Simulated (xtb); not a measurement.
**CH4ClFOZr: frequency calculation (part 1 of 2)**

System: CH4ClFOZr.
Method: GFN1-xTB (xtb 6.7.1 later snapshot).

The geometry was optimised with GFN1-xTB.

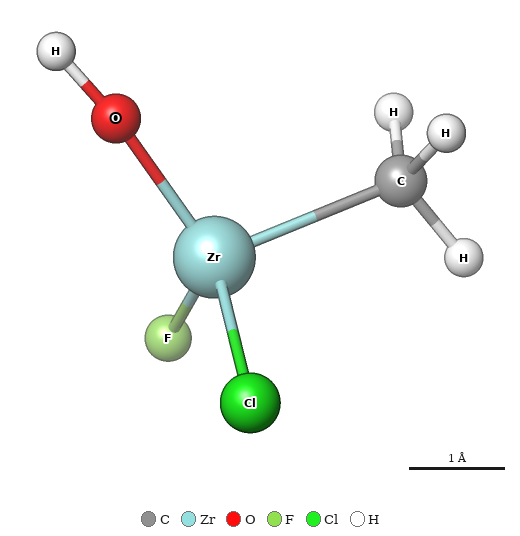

The structure as given in the input (ball-and-stick view, seen at a tilt). Sticks mark near contacts. Bond lengths as drawn: Cl–Zr 2.31 Å, C–H 1.10 Å, C–Zr 2.20 Å, F–Zr 1.82 Å, H–O 0.96 Å and O–Zr 1.86 Å.

## The input (mol.xyz)
```
9

C     -1.31783    -0.29612    -0.27202
Zr     0.79739     0.31874    -0.21967
O      1.44330    -0.22984     1.43180
F      1.48086    -0.57130    -1.65246
Cl     0.81369     2.58982    -0.63097
H     -1.90956     0.21281     0.50529
H     -1.42607    -1.38073    -0.11727
H     -1.76405    -0.05100    -1.24929
H      1.88228    -0.59237     2.20459
```

## File detailed.inp
```
$symmetry
   desy=0.0001
$end
```

Launched with:
```bash
xtb mol.xyz --hess --gfn 1 --input detailed.inp --uhf 0 > run.log
```

## Log
```
* xtb version 6.7.1
   ID    Z sym.   atoms
    1    6 C      1
    2   40 Zr     2
    3    8 O      3
    4    9 F      4
    5   17 Cl     5
    6    1 H      6-9

           -------------------------------------------------
          |                Calculation Setup                |
           -------------------------------------------------

          program call               : xtb mol.xyz --hess --gfn 1 --input detailed.inp --uhf 0
          coordinate file            : mol.xyz
          omp threads                :                     1

           -------------------------------------------------
          |                 G F N 1 - x T B                 |
           -------------------------------------------------

      * Hamiltonian:
        H0-scaling (s, p, d)           1.850000    2.250000    2.000000
        zeta-weighting                 0.000000
      * Dispersion:
        s8                             2.400000
        a1                             0.630000
        a2                             5.000000
        s9                             0.000000
      * Repulsion:
        kExp                           1.500000
        rExp                           1.000000
      * Coulomb:
        alpha                          2.000000
        third order                    atomic
        anisotropic                    false
      * Halogen bond correction:
        rad-scale                      1.300000
        damping                        0.440000

          ...................................................
          :                      SETUP                      :
          :.................................................:
          :  # basis functions                  40          :
          :  # atomic orbitals                  38          :
          :  # shells                           20          :
          :  # electrons                        32          :
          :  # halogen bonds                     1          :
          :  max. iterations                   250          :
          :  Hamiltonian                  GFN1-xTB          :
          :  restarted?                      false          :
          :  GBSA solvation                  false          :
          :  PC potential                    false          :
          :  electronic temp.          300.0000000     K    :
          :  accuracy                    1.0000000          :
          :  -> integral cutoff          0.2500000E+02      :
          :  -> integral neglect         0.1000000E-07      :
          :  -> SCF convergence          0.1000000E-05 Eh   :
          :  -> wf. convergence          0.2000000E-04 e    :
          :  Broyden damping             0.4000000          :
          :  net charge                          0          :
          :  unpaired electrons                  0          :
          ...................................................

 iter      E             dE          RMSdq      gap      omega  full diag
   1    -19.9798050 -0.199798E+02  0.818E+00    2.35       0.0  T
   2    -20.0233001 -0.434951E-01  0.563E+00    3.06       1.0  T
   3    -20.0236564 -0.356307E-03  0.276E+00    2.04       1.0  T
   4    -20.0527015 -0.290451E-01  0.404E-01    2.65       1.0  T
   5    -20.0533030 -0.601521E-03  0.143E-01    2.55       1.0  T
   6    -20.0533417 -0.387243E-04  0.107E-02    2.51       3.1  T
   7    -20.0533433 -0.162129E-05  0.409E-03    2.52       8.2  T
   8    -20.0533434 -0.277418E-07  0.176E-03    2.52      19.0  T
   9    -20.0533434 -0.926350E-08  0.536E-04    2.52      62.2  T
  10    -20.0533434 -0.294585E-08  0.261E-05    2.52    1277.8  T
  11    -20.0533434 -0.322231E-11  0.215E-05    2.52    1550.3  T

   *** convergence criteria satisfied after 11 iterations ***

         #    Occupation            Energy/Eh            Energy/eV
      -------------------------------------------------------------
         1        2.0000           -0.9269542             -25.2237
       ...           ...                  ...                  ...
        10        2.0000           -0.5042296             -13.7208
        11        2.0000           -0.5003501             -13.6152
        12        2.0000           -0.4989109             -13.5761
        13        2.0000           -0.4864065             -13.2358
        14        2.0000           -0.4782214             -13.0131
        15        2.0000           -0.4774468             -12.9920
        16        2.0000           -0.4197598             -11.4222 (HOMO)
        17                         -0.3272013              -8.9036 (LUMO)
        18                         -0.3208718              -8.7314
        19                         -0.2933156              -7.9815
        20                         -0.2805892              -7.6352
        21                         -0.2726361              -7.4188
       ...                                ...                  ...
        38                          0.6954007              18.9228
      -------------------------------------------------------------
                  HL-Gap            0.0925586 Eh            2.5186 eV
             Fermi-level           -0.3734806 Eh          -10.1629 eV

 SCC (total)                   0 d,  0 h,  0 min,  0.006 sec
 SCC setup                      ...        0 min,  0.000 sec (  0.944%)
 Dispersion                     ...        0 min,  0.000 sec (  0.392%)
 classical contributions        ...        0 min,  0.000 sec (  0.118%)
 integral evaluation            ...        0 min,  0.001 sec ( 21.733%)
 iterations                     ...        0 min,  0.003 sec ( 39.421%)
 molecular gradient             ...        0 min,  0.002 sec ( 35.516%)
 printout                       ...        0 min,  0.000 sec (  1.718%)

         :::::::::::::::::::::::::::::::::::::::::::::::::::::
         ::                     SUMMARY                     ::
         :::::::::::::::::::::::::::::::::::::::::::::::::::::
         :: total energy             -19.938417424642 Eh    ::
         :: gradient norm              0.000106512740 Eh/a0 ::
         :: HOMO-LUMO gap              2.518646470600 eV    ::
         ::.................................................::
         :: SCC energy               -20.053343371697 Eh    ::
         :: -> electrostatic           0.130152810835 Eh    ::
         :: repulsion energy           0.117822761302 Eh    ::
         :: dispersion energy         -0.002896814248 Eh    ::
         :: halogen bond corr.         0.000000000000 Eh    ::
         :: add. restraining           0.000000000000 Eh    ::
         :: total charge               0.000000000000 e     ::
         :::::::::::::::::::::::::::::::::::::::::::::::::::::

           -------------------------------------------------
          |                Numerical Hessian                |
           -------------------------------------------------
step length          :   0.00500
SCC accuracy         :   0.30000
Hessian scale factor :   1.00000
frozen atoms in %    :   0.00000    0
RMS gradient         :   0.00011
estimated CPU  time      0.00 min

writing file <hessian>, containing the non-mass-weighted Hessian matrix in atomic units (Eₕ/Bohr²).

 projected vibrational frequencies (cm⁻¹)
eigval :       -0.00    -0.00     0.00     0.00     0.00     0.00
eigval :       66.17    94.02   100.25   122.52   128.17   131.45
eigval :      314.53   330.83   388.78   419.50   429.28   480.17
eigval :      596.94   678.74  1162.27  1436.58  1440.43  2895.07
eigval :     2943.69  2950.42  3689.52
           -------------------------------------------------
          |                Property Printout                |
           -------------------------------------------------

    * Orbital Energies and Occupations

         #    Occupation            Energy/Eh            Energy/eV
      -------------------------------------------------------------
         1        2.0000           -0.9269542             -25.2237
       ...           ...                  ...                  ...
         4        2.0000           -0.6393285             -17.3970
         5        2.0000           -0.5933795             -16.1467
         6        2.0000           -0.5224772             -14.2173
         7        2.0000           -0.5187246             -14.1152
         8        2.0000           -0.5138481             -13.9825
         9        2.0000           -0.5083187             -13.8321
        10        2.0000           -0.5042296             -13.7208
        11        2.0000           -0.5003501             -13.6152
        12        2.0000           -0.4989109             -13.5761
        13        2.0000           -0.4864065             -13.2358
        14        2.0000           -0.4782213             -13.0131
        15        2.0000           -0.4774468             -12.9920
        16        2.0000           -0.4197597             -11.4222 (HOMO)
        17                         -0.3272014              -8.9036 (LUMO)
        18                         -0.3208719              -8.7314
        19                         -0.2933158              -7.9815
        20                         -0.2805893              -7.6352
        21                         -0.2726363              -7.4188
        22                         -0.1341840              -3.6513
        23                         -0.1272510              -3.4627
        24                         -0.0713275              -1.9409
        25                         -0.0641206              -1.7448
        26                         -0.0383939              -1.0448
        27                         -0.0382810              -1.0417
       ...                                ...                  ...
        38                          0.6954006              18.9228
      -------------------------------------------------------------
                  HL-Gap            0.0925583 Eh            2.5186 eV
             Fermi-level           -0.3734806 Eh          -10.1629 eV

  Mulliken/CM5 charges         n(s)   n(p)   n(d)
     1     -0.34116 -0.55082   0.973  3.369  0.000
     2      1.30337  1.87891   0.485  1.131  1.080
     3     -0.69571 -1.09314   1.603  5.092  0.000
     4     -0.44269 -0.62119   1.768  5.675  0.000
     5     -0.39349 -0.49416   1.824  5.573 -0.004
     6      0.06253  0.11010   0.937  0.000  0.000
     7      0.06577  0.11349   0.934  0.000  0.000
     8      0.06718  0.11466   0.933  0.000  0.000
     9      0.37422  0.54216   0.626  0.000  0.000

Wiberg/Mayer (AO) data.
largest (>0.10) Wiberg bond orders for each atom
```

The xtb run behind this (9 atoms in its input) took 0.28 s of wall time on one thread of Arm Neoverse V2. The host was shared with other jobs.
